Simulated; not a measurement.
# Molecular dynamics, with input and output: C$_{2}$H$_{9}$FO$_{2}$Si$_{2}$ (part 1 of 3)

- system: C$_{2}$H$_{9}$FO$_{2}$Si$_{2}$
- method: RKS B3LYP-D4/STO-3G

It belongs to a series of runs on one base structure; here: dynamics from the start. Figures and captions count atoms from 1; the log counts them from 0 in places.

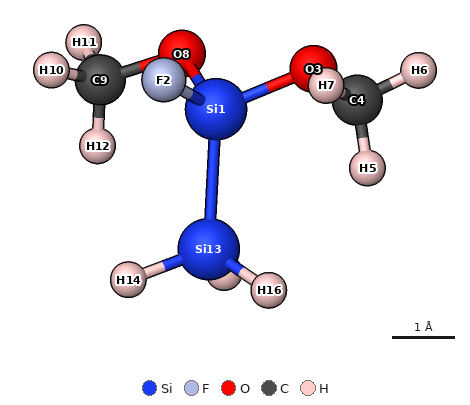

*The structure as given in the input (ball-and-stick view, seen at a tilt; atoms are numbered from 1 in the order of the input).*

Bond lengths as drawn: C–H 1.11 Å, C–O 1.46 Å, F–Si 1.64 Å, H–Si 1.44 to 1.45 Å, O–Si 1.72 Å and Si–Si 2.29 Å.

**Input file**
```yaml
crystal:
  periodic: [false, false, false]
  atoms:
    - { symbol: Si, position_ang: [-0.025495, -0.113004, -0.421144] }
    - { symbol: F, position_ang: [0.118363, -0.052349, 1.212337] }
    - { symbol: O, position_ang: [1.545764, 0.058317, -1.094668] }
    - { symbol: C, position_ang: [2.431424, -1.035867, -0.700949] }
    - { symbol: H, position_ang: [2.09135, -2.033761, -1.061984] }
    - { symbol: H, position_ang: [3.423118, -0.839593, -1.154774] }
    - { symbol: H, position_ang: [2.57812, -1.113483, 0.400668] }
    - { symbol: O, position_ang: [-0.707042, 1.369179, -0.958111] }
    - { symbol: C, position_ang: [-2.126316, 1.47242, -0.627852] }
    - { symbol: H, position_ang: [-2.328853, 1.471345, 0.46786] }
    - { symbol: H, position_ang: [-2.49259, 2.437373, -1.031243] }
    - { symbol: H, position_ang: [-2.74816, 0.665477, -1.080519] }
    - { symbol: Si, position_ang: [-1.180669, -1.984754, -1.057862] }
    - { symbol: H, position_ang: [-2.239928, -2.284114, -0.121477] }
    - { symbol: H, position_ang: [-1.774809, -1.805033, -2.362293] }
    - { symbol: H, position_ang: [-0.311478, -3.137053, -1.120389] }
basis:
  gaussian: { orbitals: STO-3G }
hamiltonian:
  xc: b3lyp
  dispersion: d4
md:
  timestep: 0.5
  n_steps: 232
  ensemble: nvt_langevin
  temperature: 2000.0
  initial_velocities: maxwell_boltzmann
  seed: 394943
  friction: 0.05
```

Hardware: 1 thread of Arm Neoverse V2, 24 GiB of memory available, shared host.

Run as:
```bash
dft run input.yaml --threads 1 --pin off --max-ram 2048MiB --backend cpu --events-out ev --progress --plain --runs-dir out
```

**The program's output**
```
Engine: dft, aarch64-unknown-linux-gnu
Functional definition: B3LYP
  parameter a0 = 0.2
  parameter ax = 0.72
  parameter ac = 0.81
  exchange = (1 - a0 - ax)*slater_x + ax*b88_x + a0*exact_x
  correlation = (1 - ac)*vwn_rpa_c + ac*lyp_c
751 factors; integrals over basis functions are off by at most 1.4e-5 eV
mean field evaluation 1: about -24479.3821 eV, gradient 3.6e1 eV
mean field evaluation 2: about -24476.0723 eV, gradient 5.1e1 eV
mean field evaluation 4: about -24483.8297 eV, gradient 2.3e0 eV
mean field evaluation 8: about -24483.7901 eV, gradient 5.2e-2 eV
mean field evaluation 16: about -24483.7901 eV, gradient 5.3e-6 eV
mean field -24483.79011324 eV, -899.7626909525 hartree, gradient 5.3e-6 eV, S^2 0.000000; 0 other end points of the search recorded, 0 dependent functions left out
the calculation of the forces begins
reference -24483.79034834 eV, -899.7626995924 hartree; 37, 37 occupied and 15, 15 virtual orbitals, 751 factors
md step     0: t =     0.00 fs  T =  1875.0 K  F+E_penalty+E_count = -24484.40762637 eV  E_kin = 3.877800 eV  (25 SCF iters)
these checks for a lower state are left out or cut short: starts, cluster_reference, orbital_swaps, neighbouring_geometries, increment
751 factors; integrals over basis functions are off by at most 1.3e-5 eV
mean field -24483.72428308 eV, -899.7602717389 hartree, gradient 8.3e-6 eV, S^2 0.000000; 0 other end points of the search recorded, 0 dependent functions left out
the calculation of the forces begins
reference -24483.72451804 eV, -899.7602803733 hartree; 37, 37 occupied and 15, 15 virtual orbitals, 751 factors
md step     1: t =     0.50 fs  T =  1948.4 K  F+E_penalty+E_count = -24484.34223224 eV  E_kin = 4.029596 eV  (27 SCF iters, 3 dispersion substeps)
[... from here on the SCF iterations and repeated set-up lines of each step are left out, up to the last step ...]
md step     2: t =     1.00 fs  T =  1739.9 K  F+E_penalty+E_count = -24484.16560338 eV  E_kin = 3.598454 eV  (26 SCF iters, 3 dispersion substeps)
md step     3: t =     1.50 fs  T =  1770.5 K  F+E_penalty+E_count = -24483.92285144 eV  E_kin = 3.661577 eV  (27 SCF iters, 3 dispersion substeps)
md step     4: t =     2.00 fs  T =  1667.1 K  F+E_penalty+E_count = -24483.62605360 eV  E_kin = 3.447763 eV  (27 SCF iters, 3 dispersion substeps)
md step     5: t =     2.50 fs  T =  1589.7 K  F+E_penalty+E_count = -24483.31776357 eV  E_kin = 3.287759 eV  (27 SCF iters, 3 dispersion substeps)
md step     6: t =     3.00 fs  T =  1474.8 K  F+E_penalty+E_count = -24483.05788106 eV  E_kin = 3.050215 eV  (27 SCF iters, 3 dispersion substeps)
md step     7: t =     3.50 fs  T =  1531.1 K  F+E_penalty+E_count = -24482.84742778 eV  E_kin = 3.166594 eV  (27 SCF iters, 3 dispersion substeps)
md step     8: t =     4.00 fs  T =  1471.4 K  F+E_penalty+E_count = -24482.65923309 eV  E_kin = 3.043001 eV  (27 SCF iters, 3 dispersion substeps)
md step     9: t =     4.50 fs  T =  1607.9 K  F+E_penalty+E_count = -24482.50920270 eV  E_kin = 3.325419 eV  (28 SCF iters, 3 dispersion substeps)
md step    10: t =     5.00 fs  T =  1636.3 K  F+E_penalty+E_count = -24482.39315648 eV  E_kin = 3.384057 eV  (28 SCF iters, 3 dispersion substeps)
md step    11: t =     5.50 fs  T =  1592.7 K  F+E_penalty+E_count = -24482.25350551 eV  E_kin = 3.294018 eV  (28 SCF iters, 3 dispersion substeps)
md step    12: t =     6.00 fs  T =  1370.2 K  F+E_penalty+E_count = -24482.09949496 eV  E_kin = 2.833850 eV  (28 SCF iters, 3 dispersion substeps)
md step    13: t =     6.50 fs  T =  1225.8 K  F+E_penalty+E_count = -24481.92949529 eV  E_kin = 2.535162 eV  (28 SCF iters, 3 dispersion substeps)
md step    14: t =     7.00 fs  T =  1215.7 K  F+E_penalty+E_count = -24481.71267568 eV  E_kin = 2.514171 eV  (28 SCF iters, 3 dispersion substeps)
md step    15: t =     7.50 fs  T =  1093.4 K  F+E_penalty+E_count = -24481.44931966 eV  E_kin = 2.261389 eV  (28 SCF iters, 3 dispersion substeps)
md step    16: t =     8.00 fs  T =   976.6 K  F+E_penalty+E_count = -24481.15429136 eV  E_kin = 2.019832 eV  (28 SCF iters, 3 dispersion substeps)
md step    17: t =     8.50 fs  T =   891.4 K  F+E_penalty+E_count = -24480.89039187 eV  E_kin = 1.843479 eV  (28 SCF iters, 3 dispersion substeps)
md step    18: t =     9.00 fs  T =   898.2 K  F+E_penalty+E_count = -24480.75210286 eV  E_kin = 1.857675 eV  (26 SCF iters, 3 dispersion substeps)
md step    19: t =     9.50 fs  T =  1030.0 K  F+E_penalty+E_count = -24480.77736493 eV  E_kin = 2.130295 eV  (28 SCF iters, 3 dispersion substeps)
md step    20: t =    10.00 fs  T =  1166.1 K  F+E_penalty+E_count = -24480.87820716 eV  E_kin = 2.411769 eV  (28 SCF iters, 3 dispersion substeps)
md step    21: t =    10.50 fs  T =  1253.1 K  F+E_penalty+E_count = -24480.99739739 eV  E_kin = 2.591520 eV  (28 SCF iters, 3 dispersion substeps)
md step    22: t =    11.00 fs  T =  1276.5 K  F+E_penalty+E_count = -24481.08584181 eV  E_kin = 2.639956 eV  (28 SCF iters, 3 dispersion substeps)
md step    23: t =    11.50 fs  T =  1327.6 K  F+E_penalty+E_count = -24481.17678836 eV  E_kin = 2.745670 eV  (28 SCF iters, 3 dispersion substeps)
md step    24: t =    12.00 fs  T =  1277.6 K  F+E_penalty+E_count = -24481.30960048 eV  E_kin = 2.642255 eV  (28 SCF iters, 3 dispersion substeps)
md step    25: t =    12.50 fs  T =  1427.5 K  F+E_penalty+E_count = -24481.43432031 eV  E_kin = 2.952366 eV  (28 SCF iters, 3 dispersion substeps)
md step    26: t =    13.00 fs  T =  1668.4 K  F+E_penalty+E_count = -24481.54940509 eV  E_kin = 3.450487 eV  (28 SCF iters, 3 dispersion substeps)
md step    27: t =    13.50 fs  T =  1872.8 K  F+E_penalty+E_count = -24481.66111716 eV  E_kin = 3.873243 eV  (28 SCF iters, 3 dispersion substeps)
md step    28: t =    14.00 fs  T =  2159.1 K  F+E_penalty+E_count = -24481.68104966 eV  E_kin = 4.465456 eV  (28 SCF iters, 3 dispersion substeps)
md step    29: t =    14.50 fs  T =  2122.1 K  F+E_penalty+E_count = -24481.50327661 eV  E_kin = 4.388801 eV  (28 SCF iters, 3 dispersion substeps)
md step    30: t =    15.00 fs  T =  2101.6 K  F+E_penalty+E_count = -24481.16952354 eV  E_kin = 4.346515 eV  (28 SCF iters, 3 dispersion substeps)
md step    31: t =    15.50 fs  T =  2127.1 K  F+E_penalty+E_count = -24480.77184475 eV  E_kin = 4.399095 eV  (28 SCF iters, 3 dispersion substeps)
md step    32: t =    16.00 fs  T =  1783.4 K  F+E_penalty+E_count = -24480.44807056 eV  E_kin = 3.688297 eV  (28 SCF iters, 3 dispersion substeps)
md step    33: t =    16.50 fs  T =  2091.4 K  F+E_penalty+E_count = -24480.35956452 eV  E_kin = 4.325269 eV  (28 SCF iters, 3 dispersion substeps)
md step    34: t =    17.00 fs  T =  2316.6 K  F+E_penalty+E_count = -24480.44211739 eV  E_kin = 4.791040 eV  (28 SCF iters, 3 dispersion substeps)
md step    35: t =    17.50 fs  T =  2479.7 K  F+E_penalty+E_count = -24480.51805353 eV  E_kin = 5.128517 eV  (28 SCF iters, 3 dispersion substeps)
md step    36: t =    18.00 fs  T =  2153.8 K  F+E_penalty+E_count = -24480.50786627 eV  E_kin = 4.454350 eV  (28 SCF iters, 3 dispersion substeps)
md step    37: t =    18.50 fs  T =  2231.5 K  F+E_penalty+E_count = -24480.49852638 eV  E_kin = 4.615184 eV  (25 SCF iters, 3 dispersion substeps)
md step    38: t =    19.00 fs  T =  2210.7 K  F+E_penalty+E_count = -24480.49776118 eV  E_kin = 4.572051 eV  (28 SCF iters, 3 dispersion substeps)
md step    39: t =    19.50 fs  T =  2322.5 K  F+E_penalty+E_count = -24480.50269667 eV  E_kin = 4.803271 eV  (28 SCF iters, 3 dispersion substeps)
md step    40: t =    20.00 fs  T =  2435.9 K  F+E_penalty+E_count = -24480.46995535 eV  E_kin = 5.037754 eV  (28 SCF iters, 3 dispersion substeps)
md step    41: t =    20.50 fs  T =  2363.0 K  F+E_penalty+E_count = -24480.36419026 eV  E_kin = 4.887088 eV  (28 SCF iters, 3 dispersion substeps)
md step    42: t =    21.00 fs  T =  2316.4 K  F+E_penalty+E_count = -24480.24592708 eV  E_kin = 4.790586 eV  (28 SCF iters, 3 dispersion substeps)
md step    43: t =    21.50 fs  T =  2187.1 K  F+E_penalty+E_count = -24480.16668022 eV  E_kin = 4.523249 eV  (28 SCF iters, 3 dispersion substeps)
md step    44: t =    22.00 fs  T =  1972.4 K  F+E_penalty+E_count = -24480.15390962 eV  E_kin = 4.079287 eV  (28 SCF iters, 3 dispersion substeps)
md step    45: t =    22.50 fs  T =  1891.8 K  F+E_penalty+E_count = -24480.16513254 eV  E_kin = 3.912523 eV  (28 SCF iters, 3 dispersion substeps)
md step    46: t =    23.00 fs  T =  2061.7 K  F+E_penalty+E_count = -24480.16759068 eV  E_kin = 4.263923 eV  (28 SCF iters, 3 dispersion substeps)
md step    47: t =    23.50 fs  T =  2042.0 K  F+E_penalty+E_count = -24480.14988892 eV  E_kin = 4.223236 eV  (28 SCF iters, 3 dispersion substeps)
md step    48: t =    24.00 fs  T =  2082.5 K  F+E_penalty+E_count = -24480.12048987 eV  E_kin = 4.306847 eV  (28 SCF iters, 3 dispersion substeps)
md step    49: t =    24.50 fs  T =  2055.4 K  F+E_penalty+E_count = -24480.13185771 eV  E_kin = 4.250954 eV  (28 SCF iters, 3 dispersion substeps)
md step    50: t =    25.00 fs  T =  2118.9 K  F+E_penalty+E_count = -24480.19626893 eV  E_kin = 4.382309 eV  (28 SCF iters, 3 dispersion substeps)
md step    51: t =    25.50 fs  T =  2197.6 K  F+E_penalty+E_count = -24480.29497486 eV  E_kin = 4.545052 eV  (28 SCF iters, 3 dispersion substeps)
md step    52: t =    26.00 fs  T =  2148.6 K  F+E_penalty+E_count = -24480.36464074 eV  E_kin = 4.443574 eV  (28 SCF iters, 3 dispersion substeps)
md step    53: t =    26.50 fs  T =  2136.0 K  F+E_penalty+E_count = -24480.38500344 eV  E_kin = 4.417640 eV  (28 SCF iters, 3 dispersion substeps)
md step    54: t =    27.00 fs  T =  2256.3 K  F+E_penalty+E_count = -24480.32023725 eV  E_kin = 4.666329 eV  (28 SCF iters, 3 dispersion substeps)
md step    55: t =    27.50 fs  T =  2031.7 K  F+E_penalty+E_count = -24480.15681354 eV  E_kin = 4.201938 eV  (27 SCF iters, 3 dispersion substeps)
md step    56: t =    28.00 fs  T =  2003.2 K  F+E_penalty+E_count = -24479.99222723 eV  E_kin = 4.142964 eV  (28 SCF iters, 3 dispersion substeps)
md step    57: t =    28.50 fs  T =  1862.3 K  F+E_penalty+E_count = -24479.95783064 eV  E_kin = 3.851521 eV  (28 SCF iters, 3 dispersion substeps)
md step    58: t =    29.00 fs  T =  2124.7 K  F+E_penalty+E_count = -24480.15556863 eV  E_kin = 4.394154 eV  (28 SCF iters, 3 dispersion substeps)
md step    59: t =    29.50 fs  T =  2404.0 K  F+E_penalty+E_count = -24480.51925309 eV  E_kin = 4.971797 eV  (27 SCF iters, 3 dispersion substeps)
md step    60: t =    30.00 fs  T =  2534.7 K  F+E_penalty+E_count = -24480.89165199 eV  E_kin = 5.242074 eV  (28 SCF iters, 3 dispersion substeps)
md step    61: t =    30.50 fs  T =  2785.4 K  F+E_penalty+E_count = -24481.12256170 eV  E_kin = 5.760680 eV  (28 SCF iters, 3 dispersion substeps)
md step    62: t =    31.00 fs  T =  2685.5 K  F+E_penalty+E_count = -24481.12596796 eV  E_kin = 5.554001 eV  (28 SCF iters, 3 dispersion substeps)
md step    63: t =    31.50 fs  T =  2647.2 K  F+E_penalty+E_count = -24480.95790985 eV  E_kin = 5.474871 eV  (29 SCF iters, 3 dispersion substeps)
md step    64: t =    32.00 fs  T =  2597.7 K  F+E_penalty+E_count = -24480.65972145 eV  E_kin = 5.372435 eV  (27 SCF iters, 3 dispersion substeps)
md step    65: t =    32.50 fs  T =  2306.7 K  F+E_penalty+E_count = -24480.28742587 eV  E_kin = 4.770675 eV  (28 SCF iters, 3 dispersion substeps)
md step    66: t =    33.00 fs  T =  1981.1 K  F+E_penalty+E_count = -24479.95096992 eV  E_kin = 4.097296 eV  (28 SCF iters, 3 dispersion substeps)
md step    67: t =    33.50 fs  T =  1877.2 K  F+E_penalty+E_count = -24479.68286338 eV  E_kin = 3.882395 eV  (28 SCF iters, 3 dispersion substeps)
md step    68: t =    34.00 fs  T =  1885.3 K  F+E_penalty+E_count = -24479.49334825 eV  E_kin = 3.899188 eV  (28 SCF iters, 3 dispersion substeps)
md step    69: t =    34.50 fs  T =  1649.7 K  F+E_penalty+E_count = -24479.39518563 eV  E_kin = 3.411806 eV  (27 SCF iters, 3 dispersion substeps)
md step    70: t =    35.00 fs  T =  1598.5 K  F+E_penalty+E_count = -24479.40364806 eV  E_kin = 3.305913 eV  (28 SCF iters, 3 dispersion substeps)
md step    71: t =    35.50 fs  T =  1683.2 K  F+E_penalty+E_count = -24479.52886185 eV  E_kin = 3.481066 eV  (29 SCF iters, 3 dispersion substeps)
md step    72: t =    36.00 fs  T =  1779.3 K  F+E_penalty+E_count = -24479.72383057 eV  E_kin = 3.679784 eV  (29 SCF iters, 3 dispersion substeps)
md step    73: t =    36.50 fs  T =  1775.4 K  F+E_penalty+E_count = -24479.93311491 eV  E_kin = 3.671774 eV  (29 SCF iters, 3 dispersion substeps)
md step    74: t =    37.00 fs  T =  1972.5 K  F+E_penalty+E_count = -24480.09975295 eV  E_kin = 4.079353 eV  (29 SCF iters, 3 dispersion substeps)
md step    75: t =    37.50 fs  T =  1985.2 K  F+E_penalty+E_count = -24480.14406256 eV  E_kin = 4.105814 eV  (26 SCF iters, 3 dispersion substeps)
md step    76: t =    38.00 fs  T =  2114.1 K  F+E_penalty+E_count = -24480.09147011 eV  E_kin = 4.372382 eV  (28 SCF iters, 3 dispersion substeps)
md step    77: t =    38.50 fs  T =  2110.0 K  F+E_penalty+E_count = -24480.09196157 eV  E_kin = 4.363864 eV  (27 SCF iters, 3 dispersion substeps)
md step    78: t =    39.00 fs  T =  2284.3 K  F+E_penalty+E_count = -24480.24406181 eV  E_kin = 4.724284 eV  (27 SCF iters, 3 dispersion substeps)
md step    79: t =    39.50 fs  T =  2416.8 K  F+E_penalty+E_count = -24480.46587826 eV  E_kin = 4.998410 eV  (28 SCF iters, 3 dispersion substeps)
md step    80: t =    40.00 fs  T =  2544.1 K  F+E_penalty+E_count = -24480.57285603 eV  E_kin = 5.261581 eV  (29 SCF iters, 3 dispersion substeps)
md step    81: t =    40.50 fs  T =  2622.2 K  F+E_penalty+E_count = -24480.48525214 eV  E_kin = 5.423225 eV  (28 SCF iters, 3 dispersion substeps)
md step    82: t =    41.00 fs  T =  2611.0 K  F+E_penalty+E_count = -24480.21543360 eV  E_kin = 5.399922 eV  (28 SCF iters, 3 dispersion substeps)
md step    83: t =    41.50 fs  T =  2671.2 K  F+E_penalty+E_count = -24479.89949837 eV  E_kin = 5.524370 eV  (28 SCF iters, 3 dispersion substeps)
md step    84: t =    42.00 fs  T =  2639.7 K  F+E_penalty+E_count = -24479.71585597 eV  E_kin = 5.459323 eV  (28 SCF iters, 3 dispersion substeps)
md step    85: t =    42.50 fs  T =  2601.8 K  F+E_penalty+E_count = -24479.68385792 eV  E_kin = 5.381013 eV  (29 SCF iters, 3 dispersion substeps)
md step    86: t =    43.00 fs  T =  2336.1 K  F+E_penalty+E_count = -24479.74168966 eV  E_kin = 4.831462 eV  (28 SCF iters, 3 dispersion substeps)
md step    87: t =    43.50 fs  T =  2403.1 K  F+E_penalty+E_count = -24479.82529236 eV  E_kin = 4.969931 eV  (29 SCF iters, 3 dispersion substeps)
md step    88: t =    44.00 fs  T =  2414.5 K  F+E_penalty+E_count = -24479.87542127 eV  E_kin = 4.993517 eV  (28 SCF iters, 3 dispersion substeps)
md step    89: t =    44.50 fs  T =  2277.8 K  F+E_penalty+E_count = -24479.81162686 eV  E_kin = 4.710779 eV  (28 SCF iters, 3 dispersion substeps)
md step    90: t =    45.00 fs  T =  2159.3 K  F+E_penalty+E_count = -24479.61945815 eV  E_kin = 4.465750 eV  (29 SCF iters, 3 dispersion substeps)
md step    91: t =    45.50 fs  T =  1945.3 K  F+E_penalty+E_count = -24479.44081370 eV  E_kin = 4.023266 eV  (28 SCF iters, 3 dispersion substeps)
md step    92: t =    46.00 fs  T =  1918.8 K  F+E_penalty+E_count = -24479.41406437 eV  E_kin = 3.968302 eV  (28 SCF iters, 3 dispersion substeps)
md step    93: t =    46.50 fs  T =  1925.2 K  F+E_penalty+E_count = -24479.57095216 eV  E_kin = 3.981667 eV  (28 SCF iters, 3 dispersion substeps)
md step    94: t =    47.00 fs  T =  1962.1 K  F+E_penalty+E_count = -24479.86757734 eV  E_kin = 4.057905 eV  (26 SCF iters, 3 dispersion substeps)
md step    95: t =    47.50 fs  T =  2193.4 K  F+E_penalty+E_count = -24480.15400943 eV  E_kin = 4.536337 eV  (28 SCF iters, 3 dispersion substeps)
md step    96: t =    48.00 fs  T =  2410.3 K  F+E_penalty+E_count = -24480.30835616 eV  E_kin = 4.984882 eV  (28 SCF iters, 3 dispersion substeps)
md step    97: t =    48.50 fs  T =  2268.4 K  F+E_penalty+E_count = -24480.34038297 eV  E_kin = 4.691495 eV  (28 SCF iters, 3 dispersion substeps)
md step    98: t =    49.00 fs  T =  2070.2 K  F+E_penalty+E_count = -24480.31459301 eV  E_kin = 4.281488 eV  (28 SCF iters, 3 dispersion substeps)
md step    99: t =    49.50 fs  T =  2028.0 K  F+E_penalty+E_count = -24480.27459753 eV  E_kin = 4.194318 eV  (28 SCF iters, 3 dispersion substeps)
```

Cost: the B3LYP-D4/STO-3G dynamics run behind this (16 atoms in its input) took 15 min (wall time) on one thread of Arm Neoverse V2. The machine was shared, so the time is rough. The program was a development build.
